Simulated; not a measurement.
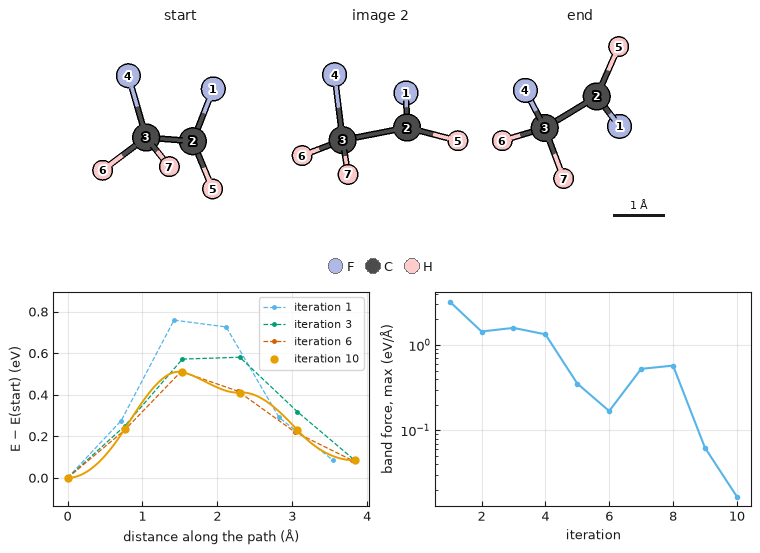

A search for the minimum-energy path of C2H3F2 (charge +1) by the nudged elastic band. Images are numbered from 0 (start) to 5 (end). The plot follows the band through its iterations. The picture is a ball-and-stick view, seen from a free direction.

The calculation used RKS r2SCAN/def2-SVP.

Input
```yaml
crystal:
  periodic: [false, false, false]
  atoms:
    - { symbol: F, position_ang: [-1.363184, 0.47517, -1.064972] }
    - { symbol: C, position_ang: [-0.330664, 0.639497, -0.381726] }
    - { symbol: C, position_ang: [0.271268, -0.478193, 0.302322] }
    - { symbol: F, position_ang: [-0.358592, -1.633442, 0.133782] }
    - { symbol: H, position_ang: [0.071495, 1.669312, -0.343216] }
    - { symbol: H, position_ang: [1.346253, -0.501549, -0.025978] }
    - { symbol: H, position_ang: [0.363424, -0.170795, 1.379788] }
total_charge: 1
basis:
  gaussian: { orbitals: def2-SVP }
hamiltonian:
  xc: r2scan
neb:
  order_check: false
  images: 4
  f_tol: 0.05
  max_iterations: 60
  initial_path: idpp
  climbing: false
  final_atoms:
    - { symbol: F, position_ang: [0.05507864, 1.7468341, -0.37531658] }
    - { symbol: C, position_ang: [-0.40201788, 0.58113189, -0.41778289] }
    - { symbol: C, position_ang: [0.27773984, -0.47421429, 0.30537923] }
    - { symbol: F, position_ang: [-0.3193539, -1.65687187, 0.16848561] }
    - { symbol: H, position_ang: [-1.31968741, 0.43654395, -1.02234609] }
    - { symbol: H, position_ang: [1.34749577, -0.48390794, -0.03554299] }
    - { symbol: H, position_ang: [0.36074494, -0.14951583, 1.37712371] }
```

Command:
```bash
dft run input.yaml --threads 1 --pin off --max-ram 2048MiB --backend cpu --events-out ev --progress --plain --runs-dir out
```

Q: How did the profile develop, and is the result final?

A: The run is converged, with reservations. The band converged in 10 iterations. The largest component of the band force went from 3.2 to 0.017 eV/Å. No image climbed, so unless symmetry puts the highest image on the saddle point, the true maximum along this path can be higher. The first iteration put the highest image at 0.76 eV. Forward barrier 0.51 eV, backward barrier 0.42 eV, with image 2 at the top; the reaction energy is +0.08 eV.

Cost: 3.9 min on 1 thread of AMD EPYC (Zen 3), on a shared host, peak memory 0.13 GiB.
